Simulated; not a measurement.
C$_{2}$H$_{4}$SZn

Input file:

```
crystal:
  periodic: [false, false, false]
  atoms:
    - {symbol: C, position_ang: [0.157845, 1.211035, -0.246330]}
    - {symbol: C, position_ang: [0.320093, -0.230528, 0.044792]}
    - {symbol: S, position_ang: [1.775464, -0.957645, 0.183259]}
    - {symbol: Zn, position_ang: [-0.856305, -1.743387, 0.358568]}
    - {symbol: H, position_ang: [-0.435715, 1.335989, -1.159195]}
    - {symbol: H, position_ang: [-0.428282, 1.682472, 0.550789]}
    - {symbol: H, position_ang: [1.114600, 1.729068, -0.355588]}
    - {symbol: H, position_ang: [-1.647700, -3.026994, 0.623694]}
basis:
  gaussian: {orbitals: def2-TZVPP}
hamiltonian: {xc: pbe0, dispersion: d4}
output: {orbitals: {seedname: orbitals}}
```

Launched as:

```sh
dft run in.yaml --threads 4 --pin off --events-out ev --progress --plain --max-ram 10444MiB
```

Geometry: PBE0-D4/def2-TZVP.

Method: RKS PBE0-D4/def2-TZVPP.

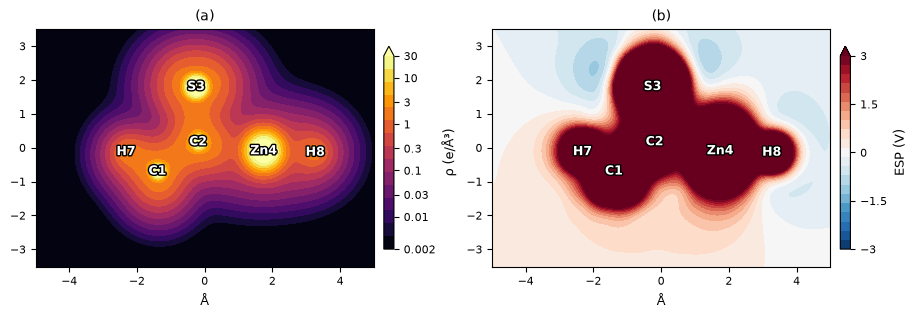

Figure 1. (a) total electron density; (b) molecular electrostatic potential on the plane of atoms C1, C2 and Zn4.

Read the bonding off the picture.

Answer.
- The plane passes through C, S, Zn and H nuclei.
- C–C (1.48 Å): the density is about 1.8 e/Å³ at the midpoint.
- C–S (1.63 Å): the density is about 1.7 e/Å³ at the midpoint.
- C–Zn (1.94 Å): ρ at the midpoint is about 0.77 e/Å³.
- Zn–S (2.75 Å): ρ at the midpoint is about 0.33 e/Å³.
- C–H (1.09 Å): ρ is about 2 e/Å³ halfway.
- In this plane, outside the dense part of the molecule, the potential is most negative (−1.0 V) near S3.

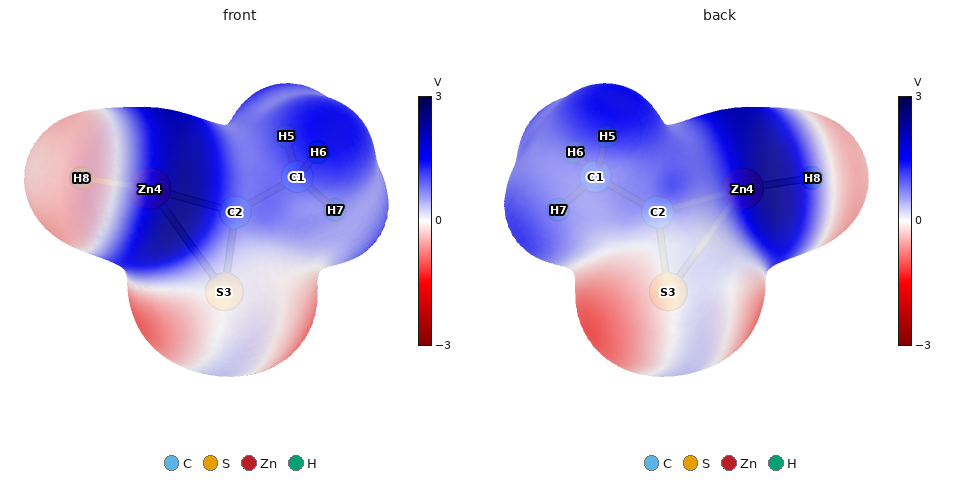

Figure 2. The molecular electrostatic potential painted on the density surface at 0.004 e/bohr³, seen from the front and from behind; red is negative and blue positive.

Which sites attract a positive test charge, and which a negative one?

Answer. A positive charge is drawn to the negative regions and a negative charge to the positive ones. The most negative region (about −1.0 V, or −23 kcal/mol for a unit charge) lies over S3, the most positive (about +2.4 V, or +55 kcal/mol for a unit charge) over Zn4.

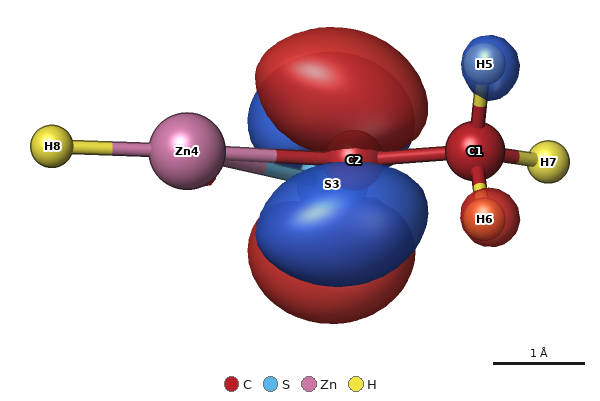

Figure 3. The LUMO at ±0.15 Å⁻³ᐟ² (blue and red are the two phases), seen from one side.

Describe this orbital and give its energy.

Answer. Its weight (Hirshfeld) is mainly on S3 (about 40 %), C2 (about 35 %) and Zn4 (about 15 %); π-antibonding (π*) across S3–C2. Its energy is −2.30 eV.

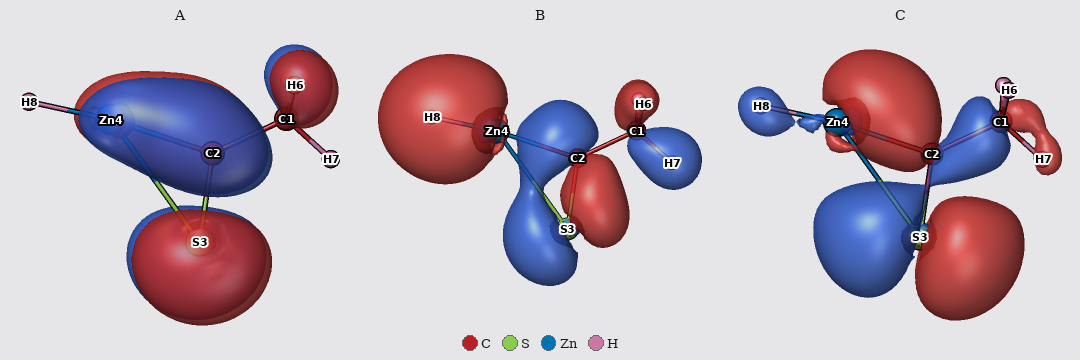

Figure 4. Three frontier orbitals at ±0.08 Å⁻³ᐟ² (blue and red are the two phases), in no order.

Order the three orbitals by energy and name them.

Answer. B is the HOMO−1 (−8.47 eV). It lies mainly on H8 (about 35 %), Zn4 (about 25 %), S3 (about 15 %) and C2 (about 15 %). C is the HOMO (−6.11 eV). Its weight (Hirshfeld) is mainly on S3 (about 65 %), C2 (about 15 %) and Zn4 (about 15 %). A is the LUMO (−2.30 eV). By Hirshfeld shares it lies mainly on S3 (about 40 %), C2 (about 35 %) and Zn4 (about 15 %); π-antibonding (π*) across S3–C2.

What is the HOMO–LUMO gap?

Answer. 3.81 eV between the orbital energies.

Cost: the PBE0-D4/def2-TZVPP single point behind this (8 atoms in its input) took 3.1 s on 4 threads of Arm Neoverse V1. The host was shared with other jobs. The program was a development build.
